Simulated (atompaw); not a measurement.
Pseudopotential generation for Th

System: thorium (Th, Z = 90), core [Xe] 4f14 5d10, reference valence 5f0 6s2 6p6 6d2 7s1.5 7p0 (an ion of charge +0.5), valence charge 12.
Method: PAW (atompaw) potential, PBE, scalar-relativistic, made with atompaw 4.2.0.5.

Results in brief:

- outcome: generated, with a spurious state above the valence levels
- cutoffs needed: 25 Ry and 55 Ry (the cutoffs, on a coarse ladder, from which the occupation-weighted sum of valence levels, in a spherical-Bessel basis at the reference potential, stays within 10 and 1 mRy of its value at 400 Ry); ghost states and empty shells don't enter this sum
- ghost test: no ghost state below the valence levels in the s, p, d, f channels (spherical-Bessel basis up to 400 Ry, 20 bohr box)
- lowest eigenvalue of the overlap operator S in a Bessel basis (separate test): 0.38 (s channel)
- overlap eigenvalues printed by atompaw (projector basis): 0.217, 0.309, 0.774, 1.18, 186, 243, 2.49e+04, 4.79e+04
- share of each valence orbital outside the PAW sphere: 6s 1 %, 7s 77 %, 6p 5 %, 7p 93 %, 6d 43 %, 5f 5 %
- clearest signs, in the scattering phases, of states that the all-electron atom lacks: s near 0.9 Ry
- range over which the phases arctan(r u′/u) at the test radius agree within 0.05 rad (a looser test near the poles than one of phase shifts): s: up to about -0.1 Ry; p: up to about 0.5 Ry; d: up to about 2.8 Ry; f: between about -0.6 and 0.3 Ry
- valence energy, all-electron and PAW: −965.4388 and −965.4388 Ry
- hardware: 1 CPU thread, shared host
- wall time: 17 s

Remarks:

The Bessel test looks below the valence levels only. The scattering phases show an s state near 0.9 Ry, 1.4 Ry above the channel's reference energy, that the all-electron atom lacks, which is too close to the valence region for the potential to be used. The scattering phases part by more than π/2 and stay apart in p from about 3.5 Ry: a level there is either far displaced or one that only the pseudo-atom has.

Input:
```
Th 90
GGA-PBE scalarrelativistic loggrid 2001 logderivrange -6 5 276
7 7 6 5 0 0
7 0 1.5
7 1 0
6 2 2
5 3 0
0 0 0
c
c
c
c
c
v
v
c
c
c
c
v
v
c
c
c
v
c
v
3
3.00 2.75 2.85 1.92
n
n
y
0.9
n
y
2.7
n
custom polynom2 7 10 vanderbiltortho sinc
4 0.5 troulliermartins
2.35
3.00
2.60
3.00
3.00
3.00
3.00
1.45
```

The lines that ask for output files, and the closing END, are left off the end of the input.

Launched with:
```bash
atompaw < Th.input > Th.log
```

The program's output:
```
 Completed calculations for Th (AE)

 Exchange-correlation type: GGA, Perdew-Burke-Ernzerhof

 Radial integration grid is logarithmic
 r0 =   7.6967525E-05 h =   6.9270773E-03   n =      2001 rmax =   8.0000000E+01

 Scalar relativistic calculation

 AEatom converged in  33 iterations
   nz     =  90.00
   delta  =       1.410053562782E-14

 All Electron Orbital energies:
  n  l      occupancy      energy
  1  0      2.0000000E+00 -8.0897595E+03
  2  0      2.0000000E+00 -1.5002682E+03
  3  0      2.0000000E+00 -3.7617468E+02
  4  0      2.0000000E+00 -9.4743277E+01
  5  0      2.0000000E+00 -2.1032359E+01
  6  0      2.0000000E+00 -3.5845769E+00
  7  0      1.5000000E+00 -5.0461894E-01
  2  1      6.0000000E+00 -1.2548364E+03
  3  1      6.0000000E+00 -3.0768554E+02
  4  1      6.0000000E+00 -7.2362369E+01
  5  1      6.0000000E+00 -1.4218898E+01
  6  1      6.0000000E+00 -1.9265222E+00
  7  1      0.0000000E+00 -2.4156433E-01
  3  2      1.0000000E+01 -2.4643895E+02
  4  2      1.0000000E+01 -4.9210266E+01
  5  2      1.0000000E+01 -6.8930041E+00
  6  2      2.0000000E+00 -4.2422263E-01
  4  3      1.4000000E+01 -2.4423588E+01
  5  3      0.0000000E+00 -4.9054509E-01

 Total energy
   Total                    :   -52895.02407947211032

 ---
 Completed calculations for Th (SC)

 Exchange-correlation type: GGA, Perdew-Burke-Ernzerhof

 Radial integration grid is logarithmic
 r0 =   7.6967525E-05 h =   6.9270773E-03   n =      2001 rmax =   8.0000000E+01

 Scalar relativistic calculation

 SCatom converged in   4 iterations
   nz     =  90.00
   delta  =       1.730880362805E-14

 Valence Electron Orbital energies:
  n  l      occupancy      energy
   6  0      2.0000000E+00 -3.5845769E+00
   7  0      1.5000000E+00 -5.0461894E-01
   6  1      6.0000000E+00 -1.9265222E+00
   7  1      0.0000000E+00 -2.4156432E-01
   6  2      2.0000000E+00 -4.2422263E-01
   5  3      0.0000000E+00 -4.9054509E-01

 Total energy
   Total                    :   -52895.02407943591970
   Valence                  :     -965.43882586174539

 PAW parameters:
       lmax =            3
         rc =    3.0207180299907508
        irc =         1528
   rc_shape =    2.7605782142238633
    rc_vloc =    2.8578697117431111
    rc_core =    1.9255661855423627
   Vloc: Norm-conserving Troullier-Martins with l= 4;e=   5.0000E-01
   Projector type: improved polynomial pseudization + Vanderbilt ortho.
   Sinc^2 compensation charge shape zeroed at   2.7606E+00

 Number of basis functions     8
 No.   n  nodes  l      Energy         Cp coeff         Occ
  1    6    5    0   -0.3584577E+01  0.5436930E+00  0.2000000E+01
  2    7    6    0   -0.5046189E+00  0.3813469E+01  0.1500000E+01
  3    6    4    1   -0.1926522E+01  0.1565633E+01  0.6000000E+01
  4    7    5    1   -0.2415643E+00  0.1282817E+02  0.0000000E+00
  5    6    3    2   -0.4242226E+00  0.7751946E+00  0.2000000E+01
  6  999    4    2    0.9000000E+00  0.4754751E-01  0.0000000E+00
  7    5    1    3   -0.4905451E+00 -0.3181719E+01  0.0000000E+00
  8  999    2    3    0.2700000E+01 -0.4081079E+00  0.0000000E+00

 Eigenvalues of overlap operator (in the basis of projectors):
    1        2.16506438E-01
    2        3.08600495E-01
    3        7.74248148E-01
    4        1.17553706E+00
    5        1.85579204E+02
    6        2.43023503E+02
    7        2.49485180E+04
    8        4.79107670E+04

 Orbital leakage outside PAW augmentation regions
   orb  is_core?  %out_of_sphere
   1 0    T           0.00
   2 0    T           0.00
   3 0    T           0.00
   4 0    T           0.00
   5 0    T           0.00
   6 0    F           0.74
   7 0    F          76.51
   2 1    T           0.00
   3 1    T           0.00
   4 1    T          -0.00
   5 1    T           0.00
   6 1    F           4.95
   7 1    F          93.45
   3 2    T          -0.00
   4 2    T          -0.00
   5 2    T           0.00
   6 2    F          43.20
   4 3    T           0.00
   5 3    F           5.44

 Summary of PAW energies
   Total valence energy     :   -965.43883329465439
   Smooth energy            :      2.07512747843984
   One center               :   -967.51396077309425
   Smooth kinetic           :      9.76708994143267
   Vloc energy              :     -8.09346545275462
   Smooth exch-corr         :     -8.29792095946089
   One-center xc            :   -898.42267242774483
```

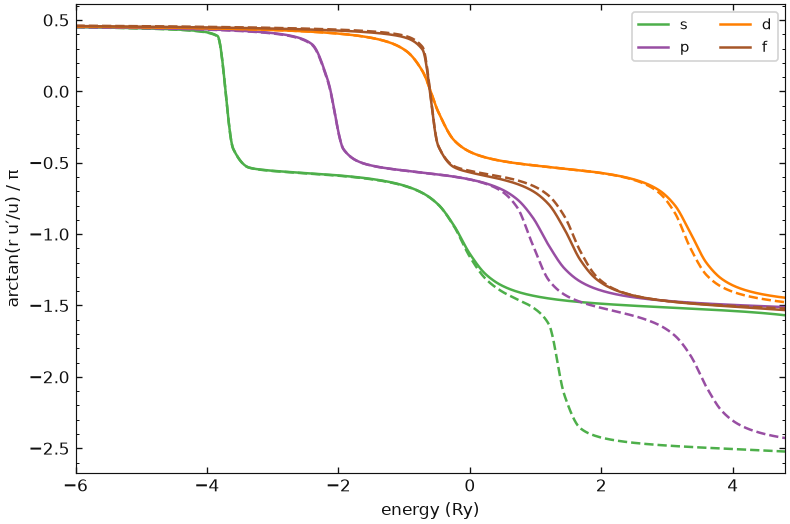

Fig. 1: Unwrapped phase arctan(r u′/u) in units of π against energy, all-electron (solid) and pseudo (dashed); the pseudo phase is matched to the all-electron one at the reference energy. Here u = r R(r). A near-vertical step is a level narrower than the spacing of the points behind the curves.

- Ghost states: Going away from the reference energies, the phases part by more than π/2 in: s at about 1.4 Ry (above its reference energy, pseudo phase lower); p at about 3.5 Ry (above its reference energy, pseudo phase lower). Such a step is either a state that only one of the two atoms has or an ordinary level shifted in energy. The separate test gives: no ghost state below the valence levels in the s, p, d, f channels.
- Range over which the phases agree within 0.05 rad: s: up to about -0.1 Ry; p: up to about 0.5 Ry; d: up to about 2.8 Ry; f: between about -0.6 and 0.3 Ry.

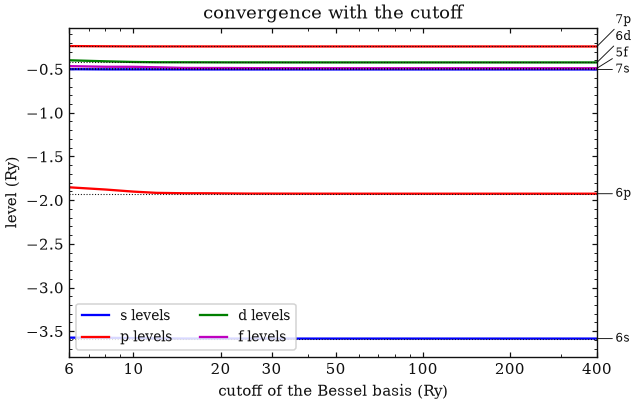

Fig. 2: The pseudo-atom Hamiltonian at the reference potential is diagonalised in spherical Bessel functions (20 bohr box) up to the cutoff. Curves: the lowest levels of each channel that holds a bound state. Dotted lines: the all-electron valence levels.

- Ghost states: no ghost state below the valence levels in the s, p, d, f channels. The curves of the valence states settle on the dotted lines.
- All-electron valence levels: 6s: -3.6 Ry; 7s: -0.50 Ry; 6p: -1.93 Ry; 7p: -0.24 Ry; 6d: -0.42 Ry; 5f: -0.49 Ry.

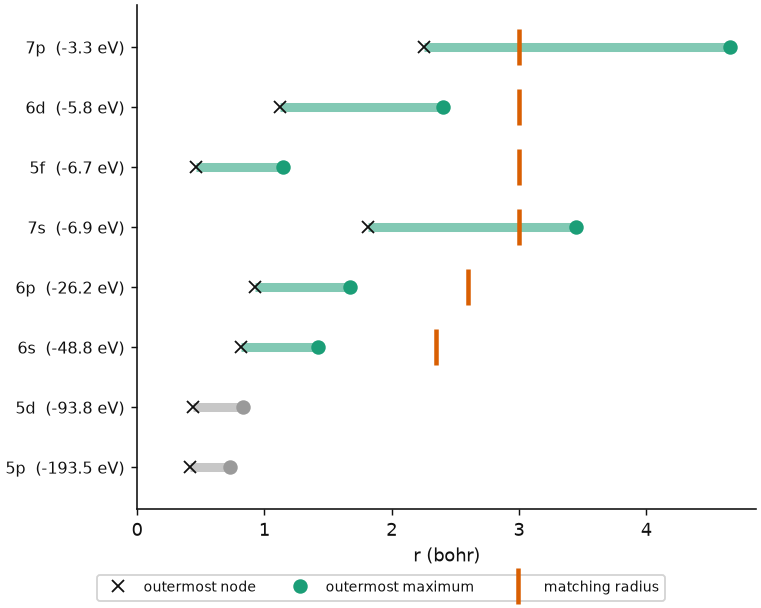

Fig. 3: Outer shells of the all-electron reference atom: each bar runs from the outermost node (or the nucleus) to the outermost maximum of u(r); the tick is the radius chosen for the pseudo-wave. Shells without a tick have no pseudo-wave of their own. Levels, nodes and maxima are from ld1.x, scalar-relativistic.

- Radii against the shells: 6s: 2.35 bohr, outside the maximum; 6p: 2.60 bohr, outside the maximum; 7s: 3.00 bohr, between node and maximum; 5f: 3.00 bohr, outside the maximum; 6d: 3.00 bohr, outside the maximum; 7p: 3.00 bohr, between node and maximum.
